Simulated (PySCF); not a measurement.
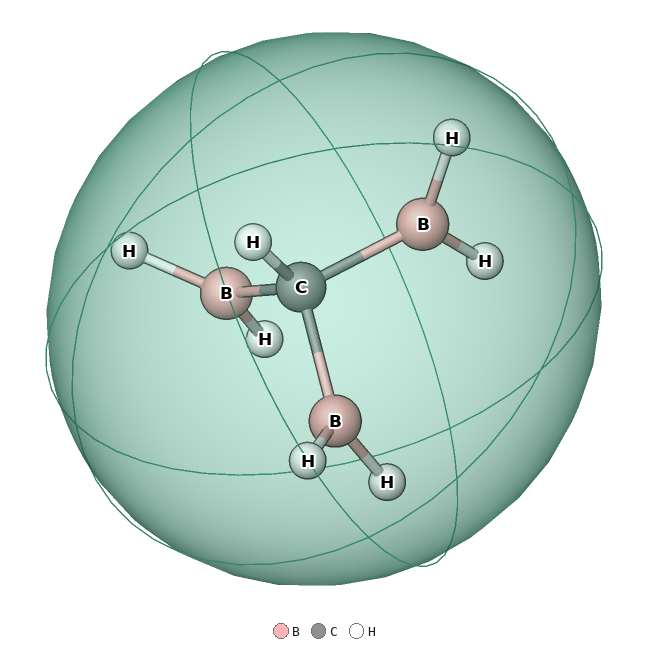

The ellipsoid shows the static dipole polarisability: its half-axes are proportional to the principal values. The computed structure is the end point of a GFN2-xTB optimisation. No frequency run is at hand to confirm it as a minimum. Method: CAM-B3LYP/def2-SVPD (PySCF 2.14.0).

Question: Give the principal values, the mean and the anisotropy.

Answer: Principal values 50.7, 56.2, 56.2 bohr³; mean 54.4 bohr³ (8.06 Å³); anisotropy 5.5 bohr³, so the longest axis is 1.11 times the shortest.

The geometry is semi-empirical. Around B such bond lengths and angles can be off by a tenth of an ångström or more and by several degrees, and values that hang on the shape move with them.

Timing: the TDDFT CAM-B3LYP/def2-SVPD run behind this (11 atoms in its input) took 26 s of wall time on one thread of Intel Xeon at 2.5 GHz, with a peak memory of 0.53 GiB. The host was shared, so the time is rough.
